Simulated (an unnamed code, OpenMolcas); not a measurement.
# WO3 (tungsten trioxide): methods side by side

WO3 has 4 atoms, charge 0, and is taken as a singlet. SMILES: `[O]=[W](=[O])=[O]`. Geometry: relaxed at PBE0-D4/def2-TZVP.

```xyz
4

O    -0.2375    0.2652    1.5550
W    -0.3664   -0.2837   -0.0652
O     1.0717   -1.1433   -0.4339
O    -0.4122    1.1015   -1.0763
```

Quantity: the energy change with the W2–O3 bond stretched from 1.716 to 2.230 Å, in eV. The values are calculated.

```tsv
level	kind	program	value (eV)	CPU time (all runs)
SVWN5/def2-SVPD (core potential) (restricted)	LDA	OpenMolcas	2.78	-
M06-L/def2-SVPD (core potential) (restricted)	meta-GGA	OpenMolcas	2.71	-
B3LYP/def2-SVPD (core potential) (restricted)	global hybrid	unnamed code	2.74	22 s
PBE0/def2-SVPD (core potential) (restricted)	global hybrid	OpenMolcas	3.04	-
CAM-B3LYP/def2-SVPD (core potential) (restricted)	range-separated hybrid	unnamed code	3.10	27 s
MP2/def2-SVPD (core potential) (restricted)	perturbation theory	OpenMolcas	2.59	-
CCSD(T)/def2-SVPD (core potential) (restricted)	coupled cluster or CI	unnamed code	2.20	2.9 min
CCSD/def2-SVPD (core potential) (restricted)	coupled cluster or CI	unnamed code	2.64	2.1 min
```

The first shape isn't each level's own minimum. The values span 2.20 to 3.10 eV. The coupled-cluster rows rest on a doubtful reference here (large T1 or Brueckner and Hartree–Fock orbitals at odds), and rows may lie in different states. Times are those of the runs behind each value, whatever else they computed, on shared processors: orders of magnitude only.

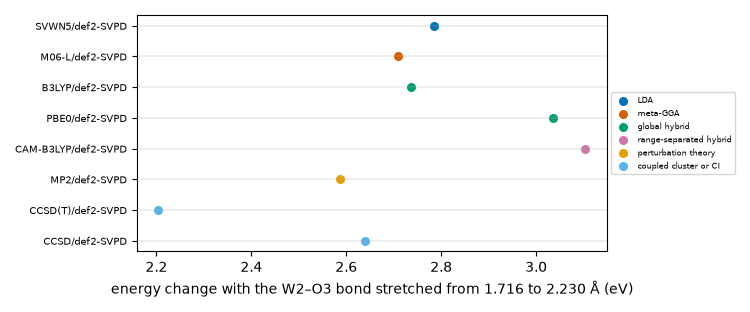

The values of the table, level by level.

Hardware used for the timed runs behind this: one thread of Arm Neoverse V1. The hosts were shared with other jobs.
